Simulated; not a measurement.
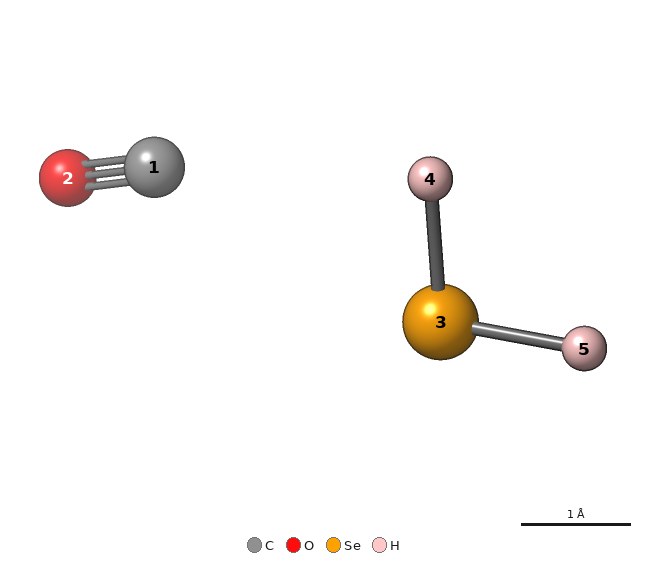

Simulated data, not a measurement (program: the program).

Orthographic view. Depth is shown by fading: the farther an atom, the more it takes the colour of the background. Geometry: a pair of rigid molecules at a changed separation.

Give the distance matrix in Å.

```tsv
atom	C1	O2	Se3	H4	H5
C1	0.00				
O2	1.12	0.00			
Se3	3.14	4.07	0.00		
H4	3.01	4.11	1.47	0.00	
H5	4.56	5.52	1.47	2.10	0.00
```

The PBE-D4/def2-TZVPPD run behind this (5 atoms in its input) took 1.6 s (wall time) on 2 threads of Arm Neoverse V1. The host was shared, and the program was a development build.
